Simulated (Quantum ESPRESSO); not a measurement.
**Aluminum (Fm-3m): phonons and their coupling to the electrons**

Aim: phonons of metallic Aluminum (Fm-3m) and how strongly they couple to the electrons.

Program: Quantum ESPRESSO 7.5. Level of theory: DFT PBE, scalar-relativistic, plane waves, PseudoDojo norm-conserving pseudopotentials. Results are calculated unless marked as measured.

### Step 1. Set-up

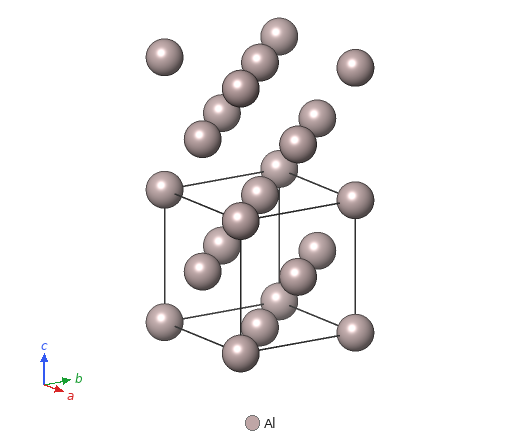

Start, viewed from a free direction; aluminium light grey. 1×1×2 cells are drawn. This picture shows the conventional cell, with its axes. Some periodic images of atoms are drawn too.

As a file:

```cif
data_structure
_symmetry_space_group_name_H-M 'P 1'
_symmetry_Int_Tables_number 1
_cell_length_a 2.8635
_cell_length_b 2.8635
_cell_length_c 2.8635
_cell_angle_alpha 60.000
_cell_angle_beta 60.000
_cell_angle_gamma 60.000
_cell_volume 16.60
loop_
_atom_site_label
_atom_site_type_symbol
_atom_site_fract_x
_atom_site_fract_y
_atom_site_fract_z
_atom_site_occupancy
Al1 Al 0.00000 0.00000 0.00000 1
```

### Step 2. A first look

A cheap run with smearing and empty bands tells whether the crystal has a gap, which decides between fixed occupations and smearing later on.

Input file probe.in:

```
 &control
    calculation='scf',
    prefix='x',
    outdir='./tmp',
    pseudo_dir='./pseudo',
    tprnfor=.true.,
    tstress=.true.,
    verbosity='high',
 /
 &system
    ibrav=0,
    nat=1,
    ntyp=1,
    ecutwfc=40.0,
    occupations='smearing',
    smearing='gaussian',
    degauss=0.01,
 /
 &electrons
    conv_thr=1.0d-07,
    mixing_beta=0.7,
    electron_maxstep=100,
 /
ATOMIC_SPECIES
 Al     26.9815  Al.upf
CELL_PARAMETERS angstrom
     0.000000000    2.024805000    2.024805000
     2.024805000    0.000000000    2.024805000
     2.024805000    2.024805000    0.000000000
ATOMIC_POSITIONS crystal
 Al     0.000000000   0.000000000   0.000000000
K_POINTS automatic
 8 8 8 0 0 0
```

Started as:

```
$ OMP_NUM_THREADS=1 mpirun -n 4 pw.x -nk 4 -in probe.in > probe.out
```

Log:

```text
[banners, grids, parts of the stress and lines that vanish by symmetry left out]
Program PWSCF v.7.5
     Message from routine setup:
     using ibrav=0 with symmetry is DISCOURAGED, use correct ibrav instead
[...]
kinetic-energy cutoff     =      40.0000  Ry
     charge density cutoff     =     160.0000  Ry
     scf convergence threshold =      1.0E-07
[...]
Exchange-correlation= PBE
                           (   1   4   3   4   0   0   0)
[...]
48 Sym. Ops., with inversion, found
[...]
(     0          1          0      )
                  (     0          0          1      )
[...]
( -0.0000000  1.0000000  0.0000000 )
                  ( -0.0000000  0.0000000  1.0000000 )
[...]
(     1          0         -1      )
                  (     0          0         -1      )
[...]
(  1.0000000 -0.0000000 -0.0000000 )
                  (  0.0000000 -1.0000000 -0.0000000 )
[...]
(    -1          1          0      )
                  (     0          1         -1      )
[...]
( -1.0000000  0.0000000 -0.0000000 )
                  ( -0.0000000  1.0000000 -0.0000000 )
[...]
number of k points=    29  Gaussian smearing, width (Ry)=  0.0100
[...]
End of self-consistent calculation
[...]
the Fermi energy is     7.8962 ev
!    total energy              =      -4.63493226 Ry
[...]
convergence has been achieved in   4 iterations
[...]
atom    1 type  1   force =     0.00000000    0.00000000    0.00000000
[...]
Total force =     0.000000     Total SCF correction =     0.000000
[...]
total   stress  (Ry/bohr**3)                   (kbar)     P=       -6.67
[...]
XML data file, charge density, pseudopotentials, collected wavefunctions

   JOB DONE.
```

Elapsed: 2.3 s, on 4 MPI ranks of Intel Xeon at 2.70GHz, shared host.

Numbers from this step:

```
volume per atom   : 16.60 Å³
pressure          : -0.6670 GPa
gap on the k-mesh : 0 eV
```

No gap opens on this mesh, so smearing is kept; the start stands at -0.67 GPa.

### Step 3. Relaxing the cell and atoms

The relaxation runs at a cutoff a fifth above that of the response, since stress converges more slowly with the basis than frequencies do. Forces and stress are brought to rest with tight thresholds.

Input file relax.in:

```
 &control
    calculation='vc-relax',
    prefix='x',
    outdir='./tmp',
    pseudo_dir='./pseudo',
    tprnfor=.true.,
    tstress=.true.,
    forc_conv_thr=2.0d-05,
    etot_conv_thr=1.0d-07,
    nstep=40,
 /
 &system
    ibrav=0,
    nat=1,
    ntyp=1,
    ecutwfc=48,
    occupations='smearing',
    smearing='mv',
    degauss=0.02,
 /
 &electrons
    conv_thr=1.0d-11,
    mixing_beta=0.7,
    electron_maxstep=100,
 /
 &ions
 /
 &cell
    press_conv_thr=0.2,
 /
ATOMIC_SPECIES
 Al     26.9815  Al.upf
CELL_PARAMETERS angstrom
     0.000000000    2.024805000    2.024805000
     2.024805000    0.000000000    2.024805000
     2.024805000    2.024805000    0.000000000
ATOMIC_POSITIONS crystal
 Al     0.000000000   0.000000000   0.000000000
K_POINTS automatic
 16 16 16 0 0 0
```

Started as:

```
$ OMP_NUM_THREADS=1 mpirun -n 4 pw.x -nk 4 -in relax.in > relax.out
```

Log:

```text
[banners, grids, parts of the stress and lines that vanish by symmetry left out]
[banner, memory and clock lines left out]
Program PWSCF v.7.5

[...]
kinetic-energy cutoff     =      48.0000  Ry
     charge density cutoff     =     192.0000  Ry
     scf convergence threshold =      1.0E-11
[...]
energy convergence thresh.=      1.0E-07
     force convergence thresh. =      2.0E-05
     press convergence thresh. =      2.0E-01
     Exchange-correlation= PBE
                           (   1   4   3   4   0   0   0)
[...]
48 Sym. Ops., with inversion, found
[...]
number of k points=   145  Marzari-Vanderbilt smearing, width (Ry)=  0.0200
[...]
End of self-consistent calculation
[...]
the Fermi energy is     7.8998 ev
!    total energy              =      -4.63556031 Ry
[...]
convergence has been achieved in   6 iterations
[...]
atom    1 type  1   force =     0.00000000    0.00000000    0.00000000
     Total force =     0.000000     Total SCF correction =     0.000000
[...]
total   stress  (Ry/bohr**3)                   (kbar)     P=       -7.72
[...]
number of bfgs steps    =   0
[...]
CELL_PARAMETERS (angstrom)
[...]
ATOMIC_POSITIONS (crystal)
Al               0.0000000000        0.0000000000        0.0000000000
[...]
New effective cutoffs (rho, wfc):  191.28   48.13
[...]
End of self-consistent calculation
[...]
the Fermi energy is     7.9408 ev
!    total energy              =      -4.63557900 Ry
[...]
convergence has been achieved in   3 iterations
[...]
atom    1 type  1   force =     0.00000000    0.00000000    0.00000000
     Total force =     0.000000     Total SCF correction =     0.000000
[...]
total   stress  (Ry/bohr**3)                   (kbar)     P=       -4.74
[...]
number of bfgs steps    =   1
[...]
CELL_PARAMETERS (angstrom)
[...]
ATOMIC_POSITIONS (crystal)
Al               0.0000000000        0.0000000000        0.0000000000
[...]
New effective cutoffs (rho, wfc):  192.03   48.32
[...]
End of self-consistent calculation
[...]
the Fermi energy is     8.0026 ev
!    total energy              =      -4.63559003 Ry
[...]
convergence has been achieved in   4 iterations
[...]
atom    1 type  1   force =     0.00000000    0.00000000    0.00000000
     Total force =     0.000000     Total SCF correction =     0.000000
[...]
total   stress  (Ry/bohr**3)                   (kbar)     P=       -0.16
[...]
number of bfgs steps    =   2
[...]
CELL_PARAMETERS (angstrom)
[...]
ATOMIC_POSITIONS (crystal)
Al               0.0000000000        0.0000000000        0.0000000000
[...]
New effective cutoffs (rho, wfc):  192.06   48.32
[...]
End of self-consistent calculation
[...]
the Fermi energy is     8.0047 ev
!    total energy              =      -4.63559004 Ry
[...]
convergence has been achieved in   3 iterations
[...]
atom    1 type  1   force =     0.00000000    0.00000000    0.00000000
     Total force =     0.000000     Total SCF correction =     0.000000
[...]
total   stress  (Ry/bohr**3)                   (kbar)     P=        0.00
[...]
bfgs converged in   4 scf cycles and   3 bfgs steps
[...]
End of BFGS Geometry Optimization
     Final enthalpy           =      -4.6355900407 Ry
     File ./tmp/x.bfgs deleted, as requested
[...]
CELL_PARAMETERS (angstrom)
[...]
ATOMIC_POSITIONS (crystal)
Al               0.0000000000        0.0000000000        0.0000000000
[...]
Final scf calculation at the relaxed structure.
[...]
kinetic-energy cutoff     =      48.0000  Ry
     charge density cutoff     =     192.0000  Ry
     scf convergence threshold =      1.0E-13
[...]
press convergence thresh. =      2.0E-01
     Exchange-correlation= PBE
                           (   1   4   3   4   0   0   0)
[...]
48 Sym. Ops., with inversion, found
[...]
number of k points=   145  Marzari-Vanderbilt smearing, width (Ry)=  0.0200
[...]
c_bands:  4 eigenvalues not converged
     c_bands:  2 eigenvalues not converged
     c_bands:  3 eigenvalues not converged
     c_bands:  1 eigenvalues not converged
[...]
c_bands:  1 eigenvalues not converged
[...]
c_bands:  1 eigenvalues not converged
[...]
End of self-consistent calculation
[...]
the Fermi energy is     8.0047 ev
!    total energy              =      -4.63558952 Ry
[...]
convergence has been achieved in   8 iterations
[...]
atom    1 type  1   force =     0.00000000    0.00000000    0.00000000
     Total force =     0.000000     Total SCF correction =     0.000000
[...]
total   stress  (Ry/bohr**3)                   (kbar)     P=        0.00
[...]
XML data file, charge density, pseudopotentials, collected wavefunctions
```

Elapsed: 13 s, on 4 MPI ranks; 51 s of CPU time.

Step by step:

```csv
step,energy less that of the first step (eV),largest force (eV/Å),pressure (GPa),volume (Å³)
1,0.0000,0.0000,-0.77,16.60
2,-0.0003,0.0000,-0.47,16.54
3,-0.0004,0.0000,-0.02,16.44
4,-0.0004,0.0000,0.00,16.44
5,-0.0004,0.0000,0.00,16.44
```

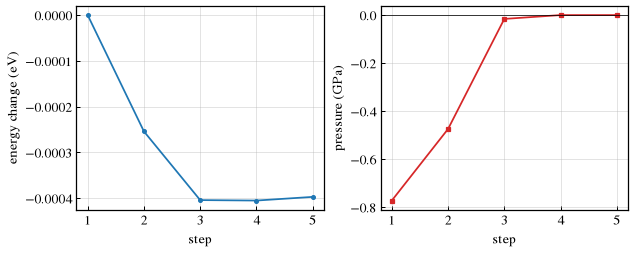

Energy and pressure along the relaxation.

```csv
"conventional cell, symmetrised",before,after,change
a (Å),4.050,4.036,-0.3 %
b (Å),4.050,4.036,-0.3 %
c (Å),4.050,4.036,-0.3 %
volume (Å³/atom),16.60,16.44,-1.0 %
```

Final coordinates:

```
CELL_PARAMETERS angstrom
0.00000 2.01802 2.01802
2.01802 0.00000 2.01802
2.01802 2.01802 0.00000
ATOMIC_POSITIONS crystal
Al 0.00000 0.00000 0.00000
```

The last row of the table of steps is pw.x's closing run on a basis chosen anew for the final cell, so its energy can jump.

Read from the output:

```
volume per atom : 16.44 Å³
pressure        : 0 GPa
```

The volume changes by -1.0 % from the cell with which this run began.

### Step 4. Ground state

Perturbation theory inherits every error of the wavefunctions, so the threshold is set near the limit of the arithmetic. Smearing stays on, as the first look found no gap above 0.3 eV.

Input file scf.in:

```
 &control
    calculation='scf',
    prefix='x',
    outdir='./tmp',
    pseudo_dir='./pseudo',
    tprnfor=.true.,
    tstress=.true.,
 /
 &system
    ibrav=0,
    nat=1,
    ntyp=1,
    ecutwfc=40.0,
    occupations='smearing',
    smearing='mv',
    degauss=0.02,
 /
 &electrons
    conv_thr=1.0d-12,
    mixing_beta=0.7,
    electron_maxstep=100,
 /
ATOMIC_SPECIES
 Al     26.9815  Al.upf
CELL_PARAMETERS angstrom
     0.000000000    2.018023076    2.018023076
     2.018023076    0.000000000    2.018023076
     2.018023076    2.018023076    0.000000000
ATOMIC_POSITIONS crystal
 Al     0.000000000   0.000000000   0.000000000
K_POINTS automatic
 18 18 18 0 0 0
```

Started as:

```
$ OMP_NUM_THREADS=1 mpirun -n 4 pw.x -nk 4 -in scf.in > scf.out
```

Log:

```text
[banners, grids, parts of the stress and lines that vanish by symmetry left out]
[banner, memory and clock lines left out]
Program PWSCF v.7.5

[...]
kinetic-energy cutoff     =      40.0000  Ry
     charge density cutoff     =     160.0000  Ry
     scf convergence threshold =      1.0E-12
[...]
Exchange-correlation= PBE
                           (   1   4   3   4   0   0   0)
[...]
48 Sym. Ops., with inversion, found
[...]
number of k points=   195  Marzari-Vanderbilt smearing, width (Ry)=  0.0200
[...]
c_bands:  1 eigenvalues not converged
     c_bands:  1 eigenvalues not converged
     c_bands:  1 eigenvalues not converged
[...]
c_bands:  1 eigenvalues not converged
     c_bands:  1 eigenvalues not converged
     c_bands:  1 eigenvalues not converged
[...]
End of self-consistent calculation
[...]
the Fermi energy is     7.9608 ev
!    total energy              =      -4.63505164 Ry
[...]
convergence has been achieved in   6 iterations
[...]
atom    1 type  1   force =     0.00000000    0.00000000    0.00000000
     Total force =     0.000000     Total SCF correction =     0.000000
[...]
total   stress  (Ry/bohr**3)                   (kbar)     P=       -0.43
[...]
XML data file, charge density, pseudopotentials, collected wavefunctions
```

Wall time 5 s (4 MPI ranks).

This step gave:

```yaml
pressure: -0.04300 GPa
```

The cell stands at -0.043 GPa, close enough for phonons.

### Step 5. Levels on a dense mesh

The coupling is a sum over pairs of states at the Fermi level and needs a much denser mesh than the density does.

scf_fit.in, as its differences from scf.in of step 4:

```diff
@@ -16,5 +16,6 @@
     degauss=0.02,
+    la2F=.true.,
  /
  &electrons
-    conv_thr=1.0d-12,
+    conv_thr=1.0d-10,
     mixing_beta=0.7,
@@ -31,2 +32,2 @@
 K_POINTS automatic
- 18 18 18 0 0 0
+ 36 36 36 0 0 0
```

Started as:

```
$ OMP_NUM_THREADS=1 mpirun -n 4 pw.x -nk 4 -in scf_fit.in > scf_fit.out
```

Log:

```text
[banners, grids, parts of the stress and lines that vanish by symmetry left out]
[banner, memory and clock lines left out]
Program PWSCF v.7.5

[...]
kinetic-energy cutoff     =      40.0000  Ry
     charge density cutoff     =     160.0000  Ry
     scf convergence threshold =      1.0E-10
[...]
Exchange-correlation= PBE
                           (   1   4   3   4   0   0   0)
[...]
48 Sym. Ops., with inversion, found
[...]
number of k points=  1240  Marzari-Vanderbilt smearing, width (Ry)=  0.0200
[...]
c_bands:  1 eigenvalues not converged
     c_bands:  1 eigenvalues not converged
     c_bands:  1 eigenvalues not converged
[...]
c_bands:  1 eigenvalues not converged
     c_bands:  1 eigenvalues not converged
     c_bands:  1 eigenvalues not converged
     c_bands:  1 eigenvalues not converged
     c_bands:  1 eigenvalues not converged
[...]
End of self-consistent calculation
[...]
the Fermi energy is     7.9760 ev
!    total energy              =      -4.63522180 Ry
[...]
convergence has been achieved in   5 iterations
[...]
atom    1 type  1   force =     0.00000000    0.00000000    0.00000000
     Total force =     0.000000     Total SCF correction =     0.000000
[...]
total   stress  (Ry/bohr**3)                   (kbar)     P=       -0.07
[...]
XML data file, charge density, pseudopotentials, collected wavefunctions
```

Run time: 18 s. Hardware: 4 MPI ranks; 69 s of CPU time.

Numbers from this step:

| Property | Result |
| --- | --- |
| pressure | -0.007000 GPa |

### Step 6. Self-consistent run for the response

The run on the dense mesh left its levels for the electron-phonon sums; ph.x needs the ground state on the coarse mesh, so pw.x runs once more in the same folder.

scf.in is that of step 4.

Started as:

```
$ OMP_NUM_THREADS=1 mpirun -n 4 pw.x -nk 4 -in scf.in > scf.out
```

Log:

```text
[banners, grids, parts of the stress and lines that vanish by symmetry left out]
[banner, memory and clock lines left out]
Program PWSCF v.7.5

[...]
kinetic-energy cutoff     =      40.0000  Ry
     charge density cutoff     =     160.0000  Ry
     scf convergence threshold =      1.0E-12
[...]
Exchange-correlation= PBE
                           (   1   4   3   4   0   0   0)
[...]
48 Sym. Ops., with inversion, found
[...]
number of k points=   195  Marzari-Vanderbilt smearing, width (Ry)=  0.0200
[...]
c_bands:  1 eigenvalues not converged
     c_bands:  1 eigenvalues not converged
     c_bands:  1 eigenvalues not converged
[...]
c_bands:  1 eigenvalues not converged
     c_bands:  1 eigenvalues not converged
     c_bands:  1 eigenvalues not converged
[...]
End of self-consistent calculation
[...]
the Fermi energy is     7.9608 ev
!    total energy              =      -4.63505164 Ry
[...]
convergence has been achieved in   6 iterations
[...]
atom    1 type  1   force =     0.00000000    0.00000000    0.00000000
     Total force =     0.000000     Total SCF correction =     0.000000
[...]
total   stress  (Ry/bohr**3)                   (kbar)     P=       -0.43
[...]
XML data file, charge density, pseudopotentials, collected wavefunctions
```

Run time: 4.8 s. Hardware: 4 MPI ranks.

This step gave:

```
pressure : -0.04300 GPa
```

(Part 1 of 3 ends here.)

[Host names and launcher messages were left out of these logs when they were recorded.]

[Logs are printed without paths, hosts, clocks, repeated set-up lines and the standing remarks that a program may print on its own settings, such as how far it seeks lower states.]

[Hosts, paths, dates, database ids (printed as entryN), source tags and the programs' standing remarks are cut or masked in the printed files.]
